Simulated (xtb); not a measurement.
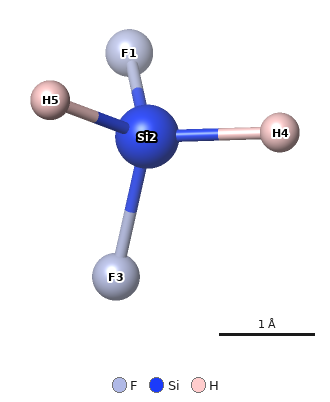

Fig. 1: The starting structure (ball-and-stick view, seen at a tilt; atoms are numbered from 1 in the order of the input).

**Geometry relaxation of SiH2F2 (part 1 of 3)**

SiH2F2, SMILES F[SiH2]F, computed with GFN1-xTB (xtb 6.7.1 later snapshot).

The geometry comes from this level: GFN2-xTB.

Log
```
* xtb version 6.7.1
   ID    Z sym.   atoms
    1    9 F      1, 3
    2   14 Si     2
    3    1 H      4, 5

           -------------------------------------------------
          |                Calculation Setup                |
           -------------------------------------------------

          program call               : xtb geom.xyz --gfn 1 --ohess tight --parallel 1
          coordinate file            : geom.xyz
          omp threads                :                     1

           -------------------------------------------------
          |                 G F N 1 - x T B                 |
           -------------------------------------------------

      * Hamiltonian:
        H0-scaling (s, p, d)           1.850000    2.250000    2.000000
        zeta-weighting                 0.000000
      * Dispersion:
        s8                             2.400000
        a1                             0.630000
        a2                             5.000000
        s9                             0.000000
      * Repulsion:
        kExp                           1.500000
        rExp                           1.000000
      * Coulomb:
        alpha                          2.000000
        third order                    atomic
        anisotropic                    false
      * Halogen bond correction:
        rad-scale                      1.300000
        damping                        0.440000

          ...................................................
          :                      SETUP                      :
          :.................................................:
          :  # basis functions                  22          :
          :  # atomic orbitals                  21          :
          :  # shells                           11          :
          :  # electrons                        20          :
          :  # halogen bonds                     0          :
          :  max. iterations                   250          :
          :  Hamiltonian                  GFN1-xTB          :
          :  restarted?                      false          :
          :  GBSA solvation                  false          :
          :  PC potential                    false          :
          :  electronic temp.          300.0000000     K    :
          :  accuracy                    1.0000000          :
          :  -> integral cutoff          0.2500000E+02      :
          :  -> integral neglect         0.1000000E-07      :
          :  -> SCF convergence          0.1000000E-05 Eh   :
          :  -> wf. convergence          0.2000000E-04 e    :
          :  Broyden damping             0.4000000          :
          :  net charge                          0          :
          :  unpaired electrons                  0          :
          ...................................................

 iter      E             dE          RMSdq      gap      omega  full diag
   1    -13.4230248 -0.134230E+02  0.688E+00    8.57       0.0  T
   2    -13.4312657 -0.824091E-02  0.381E+00    8.10       1.0  T
   3    -13.4320026 -0.736818E-03  0.477E-01    7.78       1.0  T
   4    -13.4320499 -0.473746E-04  0.206E-01    7.99       1.0  T
   5    -13.4323557 -0.305806E-03  0.926E-02    7.90       1.0  T
   6    -13.4323560 -0.216319E-06  0.684E-02    7.90       1.0  T
   7    -13.4323914 -0.353980E-04  0.448E-04    7.92      99.9  T
   8    -13.4323914 -0.173258E-08  0.424E-05    7.92    1054.6  T
   9    -13.4323914 -0.111378E-11  0.272E-05    7.92    1643.4  T

   *** convergence criteria satisfied after 9 iterations ***

         #    Occupation            Energy/Eh            Energy/eV
      -------------------------------------------------------------
         1        2.0000           -0.8429448             -22.9377
       ...           ...                  ...                  ...
         4        2.0000           -0.5654988             -15.3880
         5        2.0000           -0.5581201             -15.1872
         6        2.0000           -0.5521638             -15.0251
         7        2.0000           -0.5483283             -14.9208
         8        2.0000           -0.5302556             -14.4290
         9        2.0000           -0.5196187             -14.1395
        10        2.0000           -0.4698293             -12.7847 (HOMO)
        11                         -0.1788335              -4.8663 (LUMO)
        12                         -0.1695762              -4.6144
        13                         -0.0722414              -1.9658
        14                         -0.0583109              -1.5867
        15                         -0.0446665              -1.2154
       ...                                ...                  ...
        21                          1.3082322              35.5988
      -------------------------------------------------------------
                  HL-Gap            0.2909957 Eh            7.9184 eV
             Fermi-level           -0.3243314 Eh           -8.8255 eV

 SCC (total)                   0 d,  0 h,  0 min,  0.002 sec
 SCC setup                      ...        0 min,  0.000 sec (  2.046%)
 Dispersion                     ...        0 min,  0.000 sec (  0.963%)
 classical contributions        ...        0 min,  0.000 sec (  0.143%)
 integral evaluation            ...        0 min,  0.001 sec ( 23.613%)
 iterations                     ...        0 min,  0.001 sec ( 38.137%)
 molecular gradient             ...        0 min,  0.001 sec ( 31.301%)
 printout                       ...        0 min,  0.000 sec (  3.453%)

         :::::::::::::::::::::::::::::::::::::::::::::::::::::
         ::                     SUMMARY                     ::
         :::::::::::::::::::::::::::::::::::::::::::::::::::::
         :: total energy             -13.388127987485 Eh    ::
         :: gradient norm              0.016210182609 Eh/a0 ::
         :: HOMO-LUMO gap              7.918397380454 eV    ::
         ::.................................................::
         :: SCC energy               -13.432391360582 Eh    ::
         :: -> electrostatic           0.022481378910 Eh    ::
         :: repulsion energy           0.045029458736 Eh    ::
         :: dispersion energy         -0.000766085639 Eh    ::
         :: halogen bond corr.         0.000000000000 Eh    ::
         :: add. restraining           0.000000000000 Eh    ::
         :: total charge              -0.000000000000 e     ::
         :::::::::::::::::::::::::::::::::::::::::::::::::::::

      -----------------------------------------------------------
     |                   =====================                   |
     |                        A N C O P T                        |
     |                   =====================                   |
     |               Approximate Normal Coordinate               |
     |                Rational Function Optimizer                |
      -----------------------------------------------------------

          ...................................................
          :                      SETUP                      :
          :.................................................:
          :   optimization level             tight          :
          :   max. optcycles                   200          :
          :   ANC micro-cycles                  20          :
          :   degrees of freedom                 9          :
          :.................................................:
          :   RF solver                   davidson          :
          :   write xtbopt.log                true          :
          :   linear?                        false          :
          :   energy convergence         0.1000000E-05 Eh   :
          :   grad. convergence          0.8000000E-03 Eh/α :
          :   maximum RF displ.          1.0000000          :
          :   Hlow (freq-cutoff)         0.1000000E-01      :
          :   Hmax (freq-cutoff)         5.0000000          :
          :   S6 in model hess.         20.0000000          :
          ...................................................

generating ANC from exact Hessian ...
Using Lindh-Hessian (1995)
 Shifting diagonal of input Hessian by    0.0000000000000000
 Lowest  eigenvalues of input Hessian
    0.000000    0.000000    0.000000    0.000000    0.000000    0.000000
    0.043619    0.064363    0.083085    0.084800    0.168905    0.349330
    0.747315    1.595195    1.846151
 Highest eigenvalues
    0.084800    0.168905    0.349330    0.747315    1.595195    1.846151

........................................................................
.............................. CYCLE    1 ..............................
........................................................................

 iter      E             dE          RMSdq      gap      omega  full diag
   1    -13.4323914 -0.134324E+02  0.817E-08    7.92       0.0  T
   2    -13.4323914 -0.124345E-13  0.329E-08    7.92  100000.0  T
   3    -13.4323914  0.142109E-13  0.801E-09    7.92  100000.0  T
     SCC iter.                  ...        0 min,  0.000 sec
     gradient                   ...        0 min,  0.001 sec
 * total energy  :   -13.3881280 Eh     change       -0.5838885E-11 Eh
   gradient norm :     0.0162098 Eh/α   predicted     0.0000000E+00 (-100.00%)
   displ. norm   :     0.0515087 α      lambda       -0.5186522E-03
   maximum displ.:     0.0455219 α      in ANC's #5, #1, #6, ...

........................................................................
.............................. CYCLE    2 ..............................
........................................................................

 iter      E             dE          RMSdq      gap      omega  full diag
   1    -13.4346508 -0.134347E+02  0.436E-02    7.96       0.0  T
   2    -13.4346549 -0.410339E-05  0.176E-02    7.96       2.5  T
   3    -13.4346555 -0.533032E-06  0.104E-02    7.96       4.3  T
   4    -13.4346557 -0.292300E-06  0.229E-03    7.96      19.5  T
   5    -13.4346557 -0.498947E-08  0.461E-04    7.96      96.9  T
   6    -13.4346557 -0.430358E-10  0.142E-06    7.96   31558.3  T
   7    -13.4346557  0.177636E-14  0.109E-08    7.96  100000.0  T
     SCC iter.                  ...        0 min,  0.000 sec
     gradient                   ...        0 min,  0.001 sec
 * total energy  :   -13.3885301 Eh     change       -0.4020876E-03 Eh
   gradient norm :     0.0119226 Eh/α   predicted    -0.2600132E-03 ( -35.33%)
   displ. norm   :     0.0757782 α      lambda       -0.5230564E-03
   maximum displ.:     0.0720653 α      in ANC's #5, #8, #1, ...

........................................................................
.............................. CYCLE    3 ..............................
........................................................................

 iter      E             dE          RMSdq      gap      omega  full diag
   1    -13.4372901 -0.134373E+02  0.590E-02    7.96       0.0  T
   2    -13.4373005 -0.104356E-04  0.236E-02    7.96       1.9  T
   3    -13.4373023 -0.177945E-05  0.133E-02    7.95       3.4  T
   4    -13.4373027 -0.393483E-06  0.309E-03    7.95      14.5  T
   5    -13.4373027 -0.766979E-08  0.453E-04    7.95      98.7  T
   6    -13.4373027 -0.599378E-10  0.659E-06    7.95    6787.4  T
   7    -13.4373027 -0.138556E-12  0.507E-08    7.95  100000.0  T
     SCC iter.                  ...        0 min,  0.000 sec
     gradient                   ...        0 min,  0.001 sec
 * total energy  :   -13.3888419 Eh     change       -0.3118595E-03 Eh
   gradient norm :     0.0047180 Eh/α   predicted    -0.2630316E-03 ( -15.66%)
   displ. norm   :     0.0306873 α      lambda       -0.7038382E-04
   maximum displ.:     0.0210069 α      in ANC's #5, #1, #6, ...

........................................................................
.............................. CYCLE    4 ..............................
........................................................................

 iter      E             dE          RMSdq      gap      omega  full diag
   1    -13.4374553 -0.134375E+02  0.137E-02    7.94       0.0  T
   2    -13.4374562 -0.878825E-06  0.603E-03    7.94       7.4  T
   3    -13.4374564 -0.174860E-06  0.229E-03    7.94      19.6  T
   4    -13.4374564 -0.119051E-07  0.540E-04    7.93      82.8  T
   5    -13.4374564 -0.130353E-09  0.671E-05    7.93     666.1  T
   6    -13.4374564 -0.197709E-11  0.322E-06    7.93   13889.7  T
     SCC iter.                  ...        0 min,  0.000 sec
     gradient                   ...        0 min,  0.001 sec
 * total energy  :   -13.3888876 Eh     change       -0.4562934E-04 Eh
   gradient norm :     0.0016470 Eh/α   predicted    -0.3522427E-04 ( -22.80%)
   displ. norm   :     0.0218085 α      lambda       -0.1396315E-04
   maximum displ.:     0.0172804 α      in ANC's #1, #5, #6, ...

........................................................................
.............................. CYCLE    5 ..............................
........................................................................

 iter      E             dE          RMSdq      gap      omega  full diag
   1    -13.4370428 -0.134370E+02  0.712E-03    7.91       0.0  T
   2    -13.4370428 -0.762416E-07  0.385E-03    7.92      11.6  T
   3    -13.4370428 -0.787173E-08  0.139E-03    7.91      32.2  T
   4    -13.4370429 -0.958799E-08  0.305E-04    7.91     146.5  T
   5    -13.4370429 -0.534470E-10  0.629E-05    7.91     711.3  T
   6    -13.4370429 -0.261480E-11  0.508E-08    7.91  100000.0  T
     SCC iter.                  ...        0 min,  0.000 sec
     gradient                   ...        0 min,  0.001 sec
 * total energy  :   -13.3888946 Eh     change       -0.7010039E-05 Eh
   gradient norm :     0.0010571 Eh/α   predicted    -0.6983955E-05 (  -0.37%)
   displ. norm   :     0.0056207 α      lambda       -0.1526630E-05
   maximum displ.:     0.0042505 α      in ANC's #1, #5, #8, ...

........................................................................
.............................. CYCLE    6 ..............................
........................................................................

 iter      E             dE          RMSdq      gap      omega  full diag
   1    -13.4370255 -0.134370E+02  0.323E-03    7.92       0.0  T
   2    -13.4370256 -0.533769E-07  0.150E-03    7.92      29.9  T
   3    -13.4370256 -0.109815E-07  0.520E-04    7.92      86.0  T
   4    -13.4370256 -0.537952E-09  0.132E-04    7.92     339.0  T
   5    -13.4370256 -0.603251E-11  0.164E-05    7.92    2721.3  T
     SCC iter.                  ...        0 min,  0.000 sec
     gradient                   ...        0 min,  0.001 sec
 * total energy  :   -13.3888958 Eh     change       -0.1205543E-05 Eh
   gradient norm :     0.0001970 Eh/α   predicted    -0.7647448E-06 ( -36.56%)
   displ. norm   :     0.0007936 α      lambda       -0.5173080E-07
   maximum displ.:     0.0007433 α      in ANC's #5, #1, #8, ...

........................................................................
.............................. CYCLE    7 ..............................
........................................................................

 iter      E             dE          RMSdq      gap      omega  full diag
   1    -13.4370241 -0.134370E+02  0.570E-04    7.92       0.0  T
   2    -13.4370241 -0.179585E-08  0.276E-04    7.92     162.0  T
   3    -13.4370241 -0.377788E-09  0.962E-05    7.92     464.8  T
   4    -13.4370241 -0.133067E-10  0.299E-05    7.92    1496.6  T
     SCC iter.                  ...        0 min,  0.000 sec
     gradient                   ...        0 min,  0.001 sec
 * total energy  :   -13.3888958 Eh     change       -0.4882942E-07 Eh
   gradient norm :     0.0000611 Eh/α   predicted    -0.2625617E-07 ( -46.23%)
   displ. norm   :     0.0003943 α      lambda       -0.5092444E-08
   maximum displ.:     0.0002666 α      in ANC's #1, #5, #6, ...

   *** GEOMETRY OPTIMIZATION CONVERGED AFTER 7 ITERATIONS ***

------------------------------------------------------------------------
 total energy gain   :        -0.0007678 Eh       -0.4818 kcal/mol
 total RMSD          :         0.0681672 a0        0.0361 Å
 total power (kW/mol):        -0.2879951 (step) -166.2251 (real)
------------------------------------------------------------------------

 ANCopt (total)                0 d,  0 h,  0 min,  0.012 sec
 optimizer setup                ...        0 min,  0.000 sec (  0.488%)
 model hessian                  ...        0 min,  0.000 sec (  0.458%)
 ANC generation                 ...        0 min,  0.000 sec (  0.301%)
 coordinate transformation      ...        0 min,  0.000 sec (  0.183%)
 single point calculation       ...        0 min,  0.011 sec ( 94.526%)
 optimization log               ...        0 min,  0.000 sec (  1.294%)
 hessian update                 ...        0 min,  0.000 sec (  0.110%)
 rational function              ...        0 min,  0.000 sec (  1.499%)

================
 final structure:
================
5
 xtb: 6.7.1
F           -1.07931160865057        0.53670958853636        0.95028414730567
Si          -0.00779136932911       -0.00081271420780       -0.08073754326149
F            1.24210250218659       -0.51971151177109        0.73695089020165
H           -0.58524139656465       -1.13602974416480       -0.74289629692081
H            0.43024187235774        1.11984438160733       -0.86360119732503

 Bond Distances (Angstroems)
```

The xtb run behind this (5 atoms in its input) took 0.08 s of wall time on one thread of Arm Neoverse V2. Command: `xtb geom.xyz --gfn 1 --ohess tight --parallel 1 > xtb.out 2> xtb.err`. The host was shared with other jobs, which can slow a run.
